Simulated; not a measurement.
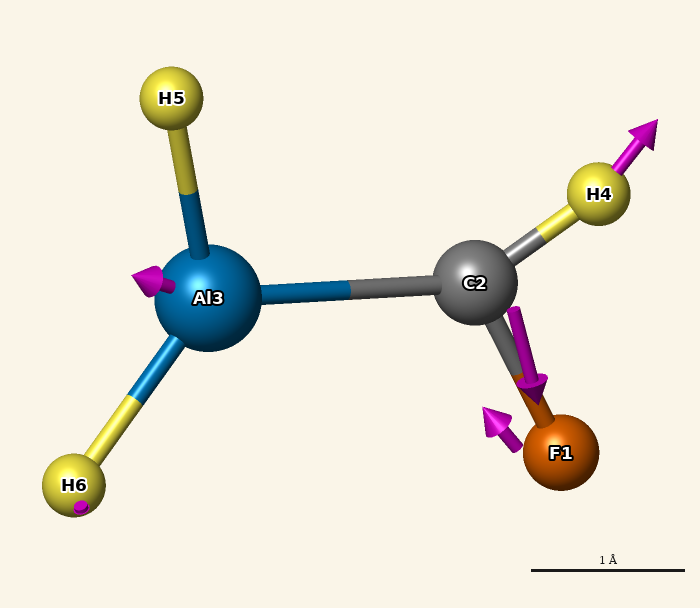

Arrows show the forces on the atoms, 0.1 Å of arrow for 1 eV/Å; forces under a tenth of the largest aren't drawn. Charge +1, singlet. Level of theory: RHF-CCSD(T) (frozen core)/def2-TZVPP.

Question: On which atom is the force largest, and how large is it?

Answer: On C2: 7.13 eV/Å.

Question: Along which bond is the force strongest?

Answer: F1–C2, now 1.379 Å: the forces pull its atoms together, so a first step downhill shortens it.

List the force components in the frame of the picture (x right, y up, z towards the viewer), in eV/Å.

| atom | Fx | Fy | Fz |
| --- | --- | --- | --- |
| F1 | −2.31 | 2.74 | 1.55 |
| C2 | 1.65 | −6.33 | −2.84 |
| Al3 | −2.63 | 0.79 | 2.09 |
| H4 | 2.73 | 3.46 | 0.27 |
| H5 | 0.37 | −0.11 | −0.54 |
| H6 | 0.18 | −0.55 | −0.54 |

Timing: the CCSD(T)/def2-TZVPP run behind this (6 atoms in its input) took 34 s of wall time on 4 threads (processor not recorded). The program was a development build.
